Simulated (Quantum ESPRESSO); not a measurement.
# The band structure of 2H-WS₂, 2 layers, AA' stacking

2H-WS₂, 2 layers, AA' stacking; a = 3.159 Å in the plane. These bands were calculated in Quantum ESPRESSO with the PBE functional. Dots are the computed points. Zero is the top of the valence band.

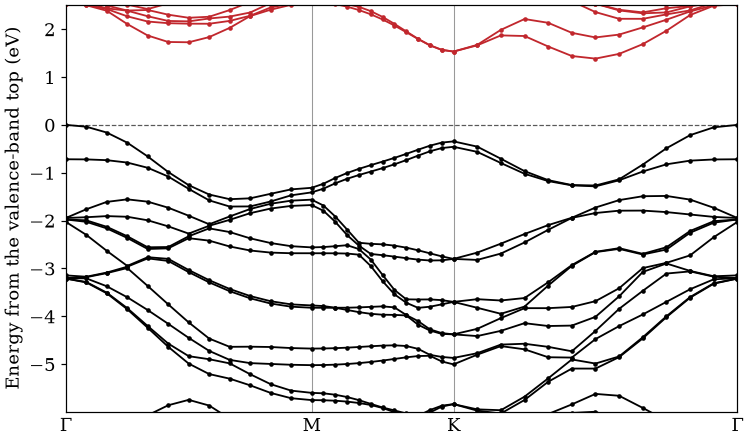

Along this path the valence-band top lies at Γ and the conduction-band bottom between Γ and K (about 50 % of the way from Γ). That makes an indirect gap of 1.38 eV. Vertical transitions start at 1.88 eV, at K. Gaps from PBE tend to fall short of measured ones, often by a third or more. Spin–orbit coupling is left out.

| point | highest filled (eV) | lowest empty (eV) | difference (eV) |
| --- | --- | --- | --- |
| Γ | 0.00 | 2.52 | 2.52 |
| M | −1.32 | 2.55 | 3.86 |
| K | −0.35 | 1.53 | 1.88 |

Some of these levels lie outside the frame of the plot.

Measured cost of this study's runs, whether or not they are used above (Quantum ESPRESSO's pw.x, PBE, WS2, 6 atoms, cutoff 40 Ry), all on 4 MPI ranks of Arm Neoverse V1, shared host:

| run | k-mesh | wall time |
| --- | --- | --- |
| SCF | 12×12×1 | 49 s |
| bands at fixed density | – | 58 s |

Each time is that of one step. Some steps read the files of earlier runs, which need not all be listed here.

[This study's Quantum ESPRESSO runs used version 7.5.]
